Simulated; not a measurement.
BH3O···HBr

```xyz
7

B    -0.0846   -0.2811   -0.0667
H     0.0400   -0.5242    1.1064
O     0.9594   -0.4126   -0.9038
H     1.7819   -0.6454   -0.4592
H    -1.1569   -0.0042   -0.5418
Br    0.1621    2.7220    1.1358
H     0.1554    1.2783    1.5487
```

Not at a stationary point (largest force 1.5 eV/Å).

The calculation used RKS PBE0/def2-SVP.

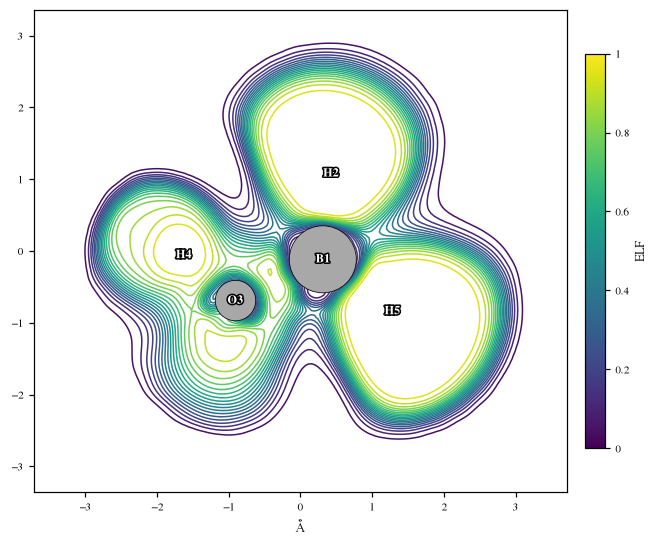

Figure 1. ELF on the plane of atoms O3, B1 and H5. Grey discs cover the atomic cores.

What do the fields say about this system?

Answer. The section cuts through B, H and O sites. B–O (1.34 Å): the ELF peaks at about 0.90 between the atoms (a polar covalent bond). O–H (0.96 Å): the ELF climbs to about 1 towards the hydrogen, as it does in any bond to H: an ordinary covalent bond to hydrogen. B–H (1.20 Å): the ELF climbs to about 1 towards the hydrogen; an ordinary covalent bond to hydrogen. The ELF also peaks beside O3, away from the bonds: lone-pair regions.

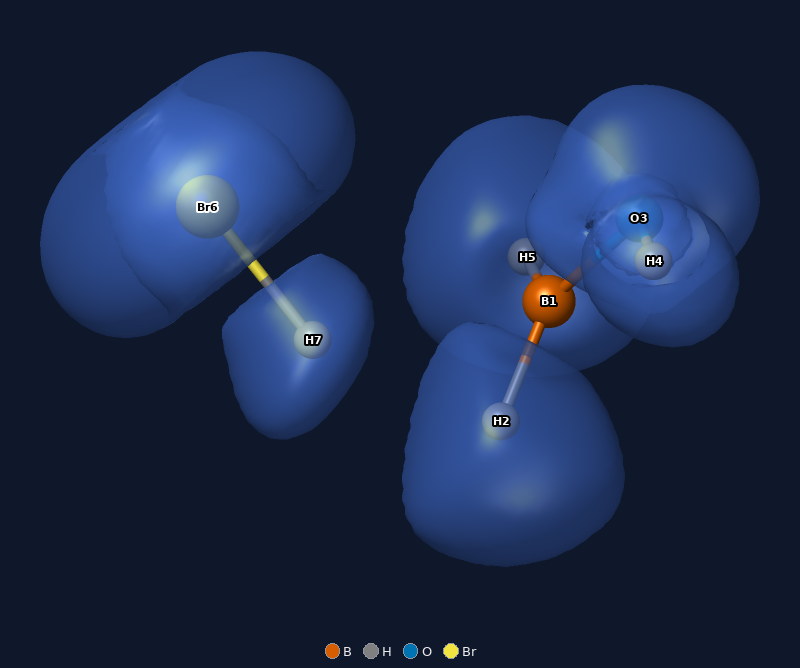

Figure 2. Isosurface of the electron localisation function at 0.75 (blue), seen from one side. Only the valence region is drawn (cores and ρ < 0.01 e/Å³ removed).

Where are the electrons localised?

Answer. The ELF exceeds this value in three regions around hydrogen nuclei, one ring or bowl of non-bonding electrons around Br and one joined region spread over several atoms (H, O), in which their bonds and any lone pairs are merged. Along the contacts the grid gives the following. B1···H7 (2.26 Å): the ELF climbs to about 1 towards the hydrogen.

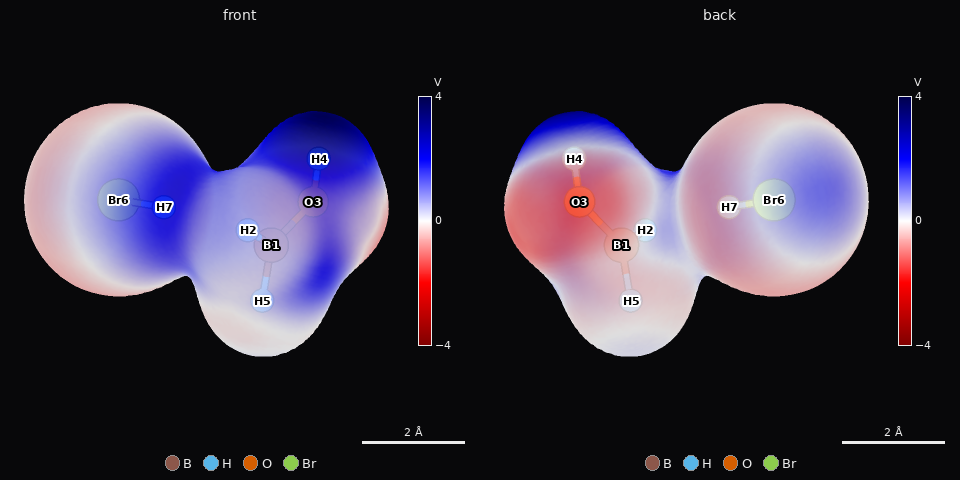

Figure 3. The electrostatic potential painted on the density surface at 0.004 e/bohr³, seen from the front and from behind; red is negative and blue positive.

Where is the surface potential most negative and most positive?

Answer. The most negative region (about −1.3 V, or −30 kcal/mol for a unit charge) lies over O3, the most positive (about +3.8 V, or +88 kcal/mol for a unit charge) over H4. Br6 shows a σ-hole: about +1.2 V, or +28 kcal/mol for a unit charge at the tip opposite its bond, against about −0.5 V, or −12 kcal/mol for a unit charge on its flanks. O3 is the likeliest acceptor of a hydrogen bond.

Cost: the PBE0/def2-SVP relaxation behind this (7 atoms in its input) took 17 s of wall time on one thread of Intel Xeon 6975P-C (Granite Rapids), with a peak memory of 0.16 GiB. Command: `dft run input.yaml --threads 1 --pin off --max-ram 2048MiB --backend cpu --events-out ev --progress --plain --runs-dir out`. The host was shared, so the time is rough. The program was a development build.
